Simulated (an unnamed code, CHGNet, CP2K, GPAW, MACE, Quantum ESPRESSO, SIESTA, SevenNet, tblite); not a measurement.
# GPAW runs on 1T-MgBr2 antidot lattice, bare edges (41 atoms)

Wanted: GPAW inputs and outputs for 1T-MgBr2 antidot lattice, bare edges (41 atoms), checked against a plane-wave reference.

Program: GPAW 26.7.0. Level of theory: the method is named at each step. Results are calculated unless marked as measured.

### 1. Set-up

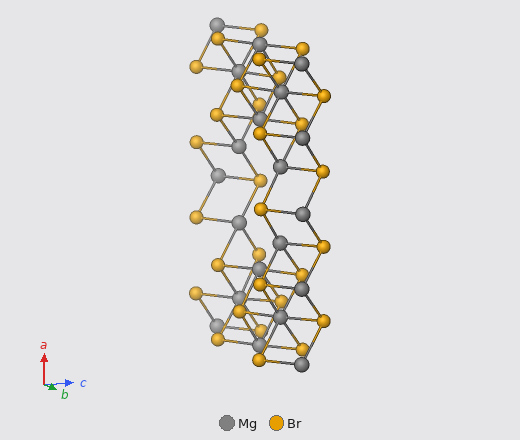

Start, viewed from the side, with the a axis up; magnesium grey, bromine orange. Some periodic images of atoms are drawn too.

The cell holds 41 atoms: 15 Mg and 26 Br. Cell: a = 15.280 Å, b = 13.233 Å, c = 15.000 Å, α = 90.0°, β = 90.0°, γ = 90.0°. It derives from MgBr2 (1T-MgBr2). 1T-MgBr2 (a = 3.82 Å), rectangular cell with x along the zigzag direction; 4 x 2 cells with a hole of radius 3.5 Å, 12 Å of vacuum; not relaxed, displaced by a Gaussian of 0.02 Å. Then every atom was moved at random, 0.03 Å r.m.s. a Cartesian component. Vacuum lies along c. The structure's axis is a.

The yardstick, on the same geometry:

- method: Kohn-Sham DFT, PBE, PAW, plane waves (unnamed code); cutoff 420 eV, Γ point, fermi-dirac smearing of 0.05 eV; PAW set soft_2
- r.m.s. force component: 0.2052 eV/Å
- longest force: 0.6469 eV/Å
- SCF cycles: 17
- time: 12 s on 8 threads of Arm Neoverse V2, shared host
- CPU time: 92 s

### 2. PBE, LCAO dzp, h 0.2 Å

Method: Kohn-Sham DFT, PBE, PAW, atomic orbitals (dzp).

File run.py:

```python
import numpy as np
from ase.io import read
from gpaw import GPAW, FermiDirac

atoms = read("structure.xyz")
atoms.calc = GPAW(
    mode="lcao",
    basis="dzp",
    h=0.2,
    xc="PBE",
    kpts={"size": (1, 1, 1), "gamma": True},
    occupations=FermiDirac(0.05),
    maxiter=200,
    symmetry={"point_group": False},
    txt="gpaw.txt",
)
energy = atoms.get_potential_energy(force_consistent=True)
forces = atoms.get_forces()
print(f"energy {energy:.6f} eV")
print("forces (eV/A)")
for i, (a, f) in enumerate(zip(atoms, forces)):
    print(f"{i:4d} {a.symbol:2s} {f[0]:10.5f} {f[1]:10.5f} {f[2]:10.5f}")
print(f"Fermi level {atoms.calc.get_fermi_level():.4f} eV")
for k in range(len(atoms.calc.get_ibz_k_points())):
    for s in range(atoms.calc.get_number_of_spins()):
        e = atoms.calc.get_eigenvalues(kpt=k, spin=s)
        n = np.searchsorted(e, atoms.calc.get_fermi_level())
        print(f"k {k} spin {s} levels about the Fermi level:", np.round(e[max(n - 6, 0):n], 4).tolist(), "|", np.round(e[n:n + 6], 4).tolist())
```

File structure.xyz:

```xyz
41
Lattice="15.28000 0.00000 0.00000 0.00000 13.23287 0.00000 0.00000 0.00000 15.00000" Properties=species:S:1:pos:R:3 pbc="T T T"
Mg 15.26518 13.22268 7.48200
Br 15.26610 2.22140 9.06120
Br 1.88555 1.09092 5.98440
Mg 1.88219 3.32238 7.54545
Br 1.96440 5.49310 9.02235
Br 0.03759 4.42401 6.01725
Mg 15.27496 6.61511 7.49535
Br 0.01497 8.78715 9.03180
Br 1.93628 7.68989 6.06345
Mg 1.90908 9.89938 7.47435
Br 1.95477 12.09696 9.02505
Br 15.25051 11.02986 5.97045
Mg 3.81725 13.19039 7.49775
Br 3.87745 2.21214 8.94990
Br 5.74925 1.11487 5.99970
Mg 5.72740 3.35916 7.50765
Br 3.81404 4.43275 6.02325
Mg 3.85759 6.62318 7.47975
Br 3.80564 8.79218 9.00855
Mg 5.67102 9.90110 7.46370
Br 5.73046 12.09378 9.01995
Br 3.80854 11.04468 6.01320
Mg 7.62166 13.23022 7.53855
Br 7.62625 2.24072 9.00810
Br 9.55581 1.05426 6.02835
Mg 9.59752 3.30001 7.51245
Mg 9.54236 9.87344 7.49400
Br 9.55107 12.09418 8.97990
Br 7.63068 11.06017 6.04905
Mg 11.48552 13.17703 7.54110
Br 11.49499 2.21955 8.96910
Br 13.39048 1.09714 6.00255
Mg 13.41401 3.33323 7.50990
Br 13.35533 5.49191 8.91780
Br 11.45282 4.42600 5.96490
Mg 11.48139 6.63814 7.51140
Br 11.46260 8.77247 9.00000
Br 13.42837 7.73699 5.93610
Mg 13.35014 9.92412 7.51260
Br 13.40652 12.22770 8.99580
Br 11.47513 11.02073 6.02190
```

Started as:

```console
$ OMP_NUM_THREADS=1 python run.py > output.txt
```

Output:

```text
energy -107.014344 eV
forces (eV/A)
   0 Mg    0.31758    0.12812    0.00273
   1 Br    0.10803   -0.06928    0.18654
   2 Br    0.08819    0.06002   -0.13283
   3 Mg    0.14194   -0.20319   -0.05372
   4 Br   -0.09539    0.05819    0.40442
   5 Br   -0.04244   -0.03843   -0.48402
   6 Mg    0.11866    0.04164    0.07957
   7 Br   -0.12690    0.12502    0.19511
   8 Br   -0.05087    0.13028   -0.76578
   9 Mg   -0.15416    0.14225    0.19898
  10 Br   -0.20714    0.03758    0.19265
  11 Br    0.10649   -0.11106   -0.14473
  12 Mg    0.01131    0.31177    0.02175
  13 Br   -0.24524   -0.06252    0.56941
  14 Br   -0.00684    0.01893   -0.31883
  15 Mg    0.33446    0.38825   -0.11990
  16 Br   -0.11569   -0.15574   -0.67462
  17 Mg    0.67578   -0.03518    0.14916
  18 Br   -0.05824    0.14904    0.58396
  19 Mg    0.40052   -0.52283    0.06414
  20 Br    0.02922   -0.02364    0.38999
  21 Br   -0.05670   -0.16000   -0.66367
  22 Mg   -0.00513    0.14055   -0.01267
  23 Br    0.12738   -0.08552    0.46508
[...]
33 Br    0.08129    0.11768    0.86730
  34 Br    0.12684   -0.06270   -0.41317
  35 Mg   -0.64810   -0.09252   -0.41801
  36 Br    0.21386    0.27371    0.70252
  37 Br   -0.16814    0.04559   -0.17168
  38 Mg    0.23955   -0.05295    0.06314
  39 Br   -0.03314   -0.44993    0.59884
  40 Br   -0.02378   -0.12162   -0.47798
Fermi level -0.5072 eV
k 0 spin 0 levels about the Fermi level: [-4.6433, -4.6304, -4.5212, -4.4751, -1.1417, -0.5214] | [-0.493, 0.2482, 0.2896, 0.9784, 1.1862, 1.2003]
```

gpaw.txt:

```text
Input parameters:
  mode=LCAO(),
  basis={'default': 'dzp'},
  h=0.2,
  kpts=MonkhorstPack(size=(1, 1, 1), gamma=True),
  maxiter=200,
  occupations=Occupations(name='fermi-dirac', width=0.05, fixmagmom=False),
  symmetry=Symmetry(point_group=False),
  xc=XC(name='PBE')
Unit cell  # Å
| periodic |         x |         y |         z |   lengths |    angles |
|----------|-----------|-----------|-----------|-----------|-----------|
|      yes | 15.280000 |  0.000000 |  0.000000 | 15.280000 | 90.000000 |
|      yes |  0.000000 | 13.232870 |  0.000000 | 13.232870 | 90.000000 |
|      yes |  0.000000 |  0.000000 | 15.000000 | 15.000000 | 90.000000 |
Number of symmetries: 1
Symmetry operations  # r_c * U_cc + t_c -> r_c
|   | kind |            matrix            |
|---|------|------------------------------|
| 0 |  E   |  1, 0, 0,  0, 1, 0,  0, 0, 1 |
BZ-sampling:
  Number of BZ points: 1
  Number of IBZ points: 1
  Monkhorst-Pack size: [1, 1, 1]
  Monkhorst-Pack shift: [0, 0, 0]
[... lines left out ...]
density mixing:
  MSR1-Mixer
occupation numbers:
  Fermi-Dirac:
    width: 0.0500  # eV
FastPoissonSolver using
    Stencil: 6*3+1=19 point O(h^6) finite-difference Laplacian
xc functional:
  name: PBE with 2 nearest neighbor stencil
interpolation: tri-quintic # 5. degree polynomial
convergence criteria:
- Maximum [total energy] change in last 3 cyles: 0.0005 eV / valence electron
- Maximum integral of absolute [dens]ity change: 0.0001 electrons / valence electron
- Maximum integral of absolute [eigenst]ate change: 4e-08 eV^2 / valence electron
maximum number of iterations: 200
SCF iterations
|iter     |      energy | eigst |  dens |
|---------|-------------|-------|-------|
|iter:   1| -108.267771 |      c|       |
|iter:   2| -108.005337 |      c| -1.40 |
|iter:   3| -107.105259 |      c| -1.43 |
|iter:   4| -107.713788 |      c| -2.00 |
|iter:   5| -106.961542 |      c| -1.99 |
|iter:   6| -106.948365 |      c| -2.61 |
|iter:   7| -106.946861c|      c| -2.82 |
|iter:   8| -106.946609c|      c| -3.01 |
|iter:   9| -106.946093c|      c| -3.50 |
|iter:  10| -106.946036c|      c| -3.75 |
|iter:  11| -106.946027c|      c| -4.30c|
Converged in 11 steps
Energy contributions relative to reference atoms: (reference = -1925203.114290)
Energy contributions:
  Kinetic:         348.217439
  Coulomb:        -309.528689
  Zero:              0.640697
  External:          0.000000
  Xc:             -146.207156
  Entropy:          -0.136634
  Spinorbit:         0.000000
  ----------------------------
  Free energy:    -107.014344
  Extrapolated:   -106.946027
dipole moment: (44.265275, 73.369656, 0.057167)  # |e|*Ang
Fermi level: -0.507
Eigenvalues  # (at kpt = [0.000, 0.000, 0.000])
| band index |      eig [eV] | occ [0-2] |
|------------|---------------|-----------|
|          0 |       -79.027 |     2.000 |
|        ... |               |           |
|        158 |        -4.702 |     2.000 |
|        159 |        -4.670 |     2.000 |
[...]
|        173 |         1.606 |     0.000 |
|        ... |               |           |
|        203 |         4.244 |     0.000 |
Gap: 0.028 eV
Transition (v -> c):
  (s=0, k=0, n=165, [0.00, 0.00, 0.00]) -> (s=0, k=0, n=166, [0.00, 0.00, 0.00])
No difference between direct/indirect transitions
```

Banners, paths, timers and routine set-up lines are dropped from the logs unmarked, and long logs keep their key lines alone; longer cuts are marked.

Compared with the plane-wave run:

| Property | Result |
| --- | --- |
| r.m.s. force component | 0.2929 eV/Å |
| r.m.s. difference of force components | 101.9 meV/Å |
| longest difference of force vectors | 238 meV/Å |
| force difference over r.m.s. force | 49.65 % |
| slope of forces against the reference's | 1.395 |
| correlation of force components | 0.9776 |

This run lies far from the reference in forces at the same functional.

Length of the force difference by element (eV/Å):

```
element  atoms  mean  most
     Br     26  0.19  0.24
     Mg     15  0.11  0.24
```

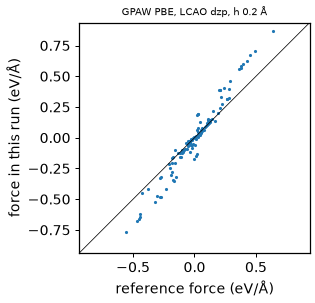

Force components against those of the reference; the line marks equality.

The surroundings of Br5, picked at random, nearest first, numbered as they follow in the input and with coordinates relative to it.

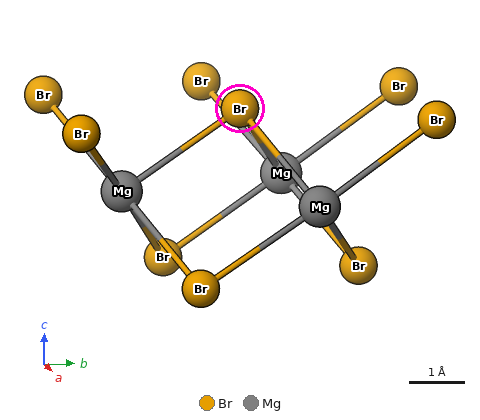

The atoms of the table, within 3.9 Å (arrows a, b, c point along x, y, z); some may hide others; the central atom is ringed.

```csv
atom,x,y,z,distance (Å),bonds,Fx,Fy,Fz (eV/Å)
Br5,0.00,0.00,0.00,0.00,3,-0.10,0.06,0.40
Mg4,-0.08,-2.17,-1.48,2.63,6,0.14,-0.20,-0.05
Mg18,1.89,1.13,-1.54,2.69,4,0.68,-0.04,0.15
Mg7,-1.97,1.12,-1.53,2.73,6,0.12,0.04,0.08
Br17,1.85,-1.06,-3.00,3.68,3,-0.12,-0.16,-0.67
Br9,-0.03,2.20,-2.96,3.69,3,-0.05,0.13,-0.77
Br6,-1.93,-1.07,-3.01,3.73,3,-0.04,-0.04,-0.48
Br19,1.84,3.30,-0.01,3.78,3,-0.06,0.15,0.58
Br14,1.91,-3.28,-0.07,3.80,3,-0.25,-0.06,0.57
Br2,-1.98,-3.27,0.04,3.82,3,0.11,-0.07,0.19
Br8,-1.95,3.29,0.01,3.83,3,-0.13,0.13,0.20
Br34,-3.89,0.00,-0.10,3.89,3,0.08,0.12,0.87
```

Atoms are counted from 1 here, from 0 in the log.

Forces lie 50 % from the reference's.

### 3. PBE, plane waves 350 eV

Method: Kohn-Sham DFT, PBE, PAW, plane waves.

run.py, as its differences from that of step 2:

```diff
@@ -2,3 +2,4 @@
 from ase.io import read
-from gpaw import GPAW, FermiDirac
+from gpaw import GPAW, FermiDirac, PW
+from ase.parallel import parprint as print
 
@@ -6,5 +7,3 @@
 atoms.calc = GPAW(
-    mode="lcao",
-    basis="dzp",
-    h=0.2,
+    mode=PW(350),
     xc="PBE",
@@ -14,2 +13,3 @@
     symmetry={"point_group": False},
+    nbands=200,
     txt="gpaw.txt",
```

structure.xyz is that of step 2.

Started as:

```console
$ OMP_NUM_THREADS=1 mpirun -np 4 gpaw python run.py > output.txt
```

Output:

```text
energy -116.912094 eV
forces (eV/A)
   0 Mg    0.26274    0.11756   -0.00291
   1 Br    0.11347   -0.05150    0.01495
   2 Br    0.08263    0.05421    0.02586
   3 Mg    0.12736   -0.15989   -0.05227
   4 Br   -0.05757    0.05676    0.23372
   5 Br   -0.05251   -0.03830   -0.27302
[...]
38 Mg    0.21060   -0.05251    0.02100
  39 Br   -0.04898   -0.42868    0.38781
  40 Br   -0.03831   -0.13405   -0.26587
Fermi level -0.4717 eV
k 0 spin 0 levels about the Fermi level: [-4.6068, -4.5938, -4.4404, -4.4049, -1.148, -0.4835] | [-0.46, 0.2307, 0.2639, 0.9224, 1.0159, 1.2387]
```

gpaw.txt:

```text
Input parameters:
  mode=PW(ecut=350.0),
  kpts=MonkhorstPack(size=(1, 1, 1), gamma=True),
  maxiter=200,
  nbands=200,
  occupations=Occupations(name='fermi-dirac', width=0.05, fixmagmom=False),
[... lines left out ...]
  Converge bands: occupied
[... lines left out ...]
  Fermi-Dirac:
[... lines left out ...]
convergence criteria:
- Maximum [total energy] change in last 3 cyles: 0.0005 eV / valence electron
[... lines left out ...]
Converged in 21 steps
[... lines left out ...]
  Free energy:    -116.912094
[... lines left out ...]
Fermi level: -0.472
[... lines left out ...]
|        ... |               |           |
|        199 |         3.531 |     0.000 |
Gap: 0.023 eV
Transition (v -> c):
  (s=0, k=0, n=165, [0.00, 0.00, 0.00]) -> (s=0, k=0, n=166, [0.00, 0.00, 0.00])
No difference between direct/indirect transitions
```

Hardware: 4 MPI ranks.

Compared with the plane-wave run:

* r.m.s. force component: 0.204 eV/Å
* r.m.s. difference of force components: 1.743 meV/Å
* longest difference of force vectors: 4.423 meV/Å
* force difference over r.m.s. force: 0.8492 %
* slope of forces against the reference's: 0.9939
* correlation of force components: 1

Against the first run (50 %), the force difference from the reference is 0.85 % (21 SCF steps against 11).

### 4. PBE, LCAO sz(dzp), h 0.2 Å

Method: Kohn-Sham DFT, PBE, PAW, atomic orbitals (sz(dzp)).

run.py, as its differences from that of step 3:

```diff
@@ -2,4 +2,3 @@
 from ase.io import read
-from gpaw import GPAW, FermiDirac, PW
-from ase.parallel import parprint as print
+from gpaw import GPAW, FermiDirac
 
@@ -7,3 +6,5 @@
 atoms.calc = GPAW(
-    mode=PW(350),
+    mode="lcao",
+    basis="sz(dzp)",
+    h=0.2,
     xc="PBE",
@@ -13,3 +14,2 @@
     symmetry={"point_group": False},
-    nbands=200,
     txt="gpaw.txt",
```

structure.xyz is that of step 3.

Started as:

```console
$ OMP_NUM_THREADS=1 python run.py > output.txt
```

Output:

```text
energy -91.222284 eV
forces (eV/A)
   0 Mg    0.41199    0.14848    0.06384
   1 Br    0.11869   -0.11302    0.35184
   2 Br    0.10408    0.08320   -0.28774
   3 Mg    0.22674   -0.28257   -0.10596
   4 Br   -0.10479    0.10349    0.59039
   5 Br   -0.05354   -0.04925   -0.67644
   6 Mg    0.17454    0.04045    0.11313
   7 Br   -0.14471    0.15602    0.36243
   8 Br   -0.05195    0.12892   -0.97095
   9 Mg   -0.18520    0.16856    0.22750
  10 Br   -0.27131    0.04873    0.35163
  11 Br    0.12036   -0.12143   -0.31426
[...]
36 Br    0.16891    0.29727    0.90917
  37 Br   -0.21898    0.04259   -0.35004
  38 Mg    0.29484   -0.04771    0.13109
  39 Br   -0.02851   -0.54461    0.79658
  40 Br   -0.05789   -0.14084   -0.67704
Fermi level -0.7448 eV
k 0 spin 0 levels about the Fermi level: [-4.7264, -4.6972, -4.6673, -4.6458, -1.3884, -0.761] | [-0.7286, 0.0964, 0.1273, 0.8649, 1.0101, 1.0529]
```

gpaw.txt:

```text
Input parameters:
  mode=LCAO(),
  basis={'default': 'sz(dzp)'},
  h=0.2,
  kpts=MonkhorstPack(size=(1, 1, 1), gamma=True),
  maxiter=200,
  occupations=Occupations(name='fermi-dirac', width=0.05, fixmagmom=False),
  symmetry=Symmetry(point_group=False),
  xc=XC(name='PBE')
[... lines left out ...]
  Fermi-Dirac:
[... lines left out ...]
convergence criteria:
- Maximum [total energy] change in last 3 cyles: 0.0005 eV / valence electron
[... lines left out ...]
Converged in 11 steps
[... lines left out ...]
  Free energy:     -91.222284
[... lines left out ...]
Fermi level: -0.745
[... lines left out ...]
|          0 |       -80.340 |     2.000 |
|        ... |               |           |
|        158 |        -4.743 |     2.000 |
|        159 |        -4.733 |     2.000 |
[...]
|        173 |         1.776 |     0.000 |
|        ... |               |           |
|        203 |         4.632 |     0.000 |
Gap: 0.032 eV
Transition (v -> c):
  (s=0, k=0, n=165, [0.00, 0.00, 0.00]) -> (s=0, k=0, n=166, [0.00, 0.00, 0.00])
No difference between direct/indirect transitions
```

Against the reference:

```yaml
r_m_s_force_component: 0.4121 eV/Å
r_m_s_difference_of_force_components: 226.1 meV/Å
longest_difference_of_force_vectors: 656 meV/Å
force_difference_over_r_m_s_force: 110.2 %
slope_of_forces_against_the_reference_s: 1.91
correlation_of_force_components: 0.9509
```

This is a coarse setting, run to see what it loses.

Against the first run (50 %), the force difference from the reference is 110 %, with 224 basis functions against 623: the smaller basis costs accuracy.

### 5. PBE, LCAO dzp, h 0.25 Å

Method: Kohn-Sham DFT, PBE, PAW, atomic orbitals (dzp).

run.py, as its differences from that of step 4:

```diff
@@ -7,4 +7,4 @@
     mode="lcao",
-    basis="sz(dzp)",
-    h=0.2,
+    basis="dzp",
+    h=0.25,
     xc="PBE",
```

structure.xyz is that of step 4.

Output:

```text
energy -106.188009 eV
forces (eV/A)
   0 Mg    0.31671    0.12573    0.00387
   1 Br    0.11189   -0.07707    0.17997
   2 Br    0.08491    0.05008   -0.12480
   3 Mg    0.13864   -0.20321   -0.05242
   4 Br   -0.08216    0.07007    0.41280
   5 Br   -0.04726   -0.03824   -0.49103
[...]
38 Mg    0.24435   -0.05269    0.06483
  39 Br   -0.04709   -0.44601    0.59748
  40 Br   -0.02451   -0.12484   -0.47282
Fermi level -0.5068 eV
k 0 spin 0 levels about the Fermi level: [-4.6426, -4.6297, -4.5203, -4.4744, -1.1414, -0.521] | [-0.4925, 0.2483, 0.2897, 0.9788, 1.1859, 1.1999]
```

gpaw.txt:

```text
Input parameters:
  mode=LCAO(),
  basis={'default': 'dzp'},
  h=0.25,
  kpts=MonkhorstPack(size=(1, 1, 1), gamma=True),
  maxiter=200,
  occupations=Occupations(name='fermi-dirac', width=0.05, fixmagmom=False),
[... lines left out ...]
  Fermi-Dirac:
[... lines left out ...]
convergence criteria:
- Maximum [total energy] change in last 3 cyles: 0.0005 eV / valence electron
[... lines left out ...]
Converged in 11 steps
[... lines left out ...]
  Free energy:    -106.188009
[... lines left out ...]
Fermi level: -0.507
[... lines left out ...]
|        ... |               |           |
|        203 |         4.244 |     0.000 |
Gap: 0.028 eV
Transition (v -> c):
  (s=0, k=0, n=165, [0.00, 0.00, 0.00]) -> (s=0, k=0, n=166, [0.00, 0.00, 0.00])
No difference between direct/indirect transitions
```

Compared with the plane-wave run:

- r.m.s. force component: 0.2933 eV/Å
- r.m.s. difference of force components: 102.4 meV/Å
- longest difference of force vectors: 242.1 meV/Å
- force difference over r.m.s. force: 49.91 %
- slope of forces against the reference's: 1.397
- correlation of force components: 0.9773
- energy less the same-level run's: 20.15 meV/atom
- r.m.s. force difference from the same-level run: 6.632 meV/Å

This is a coarse setting, run to see what it loses.

Against the first run (50 %), the force difference from the reference is 50 %: the change moves forces by 6.6 meV/Å r.m.s., so most of the difference comes from elsewhere.

(Continued in part 2 of 2.)

[Also dropped from logs without a mark: logging warnings of Python, and SIESTA's first energy breakdown and zero terms.]

[Logs are printed without paths, hosts, clocks, repeated set-up lines and the standing remarks that a program may print on its own settings, such as how far it seeks lower states.]

[Hosts, paths, dates, database ids (printed as entryN), source tags and the programs' standing remarks are cut or masked in the printed files.]

[This study's Quantum ESPRESSO runs used version 7.5.]
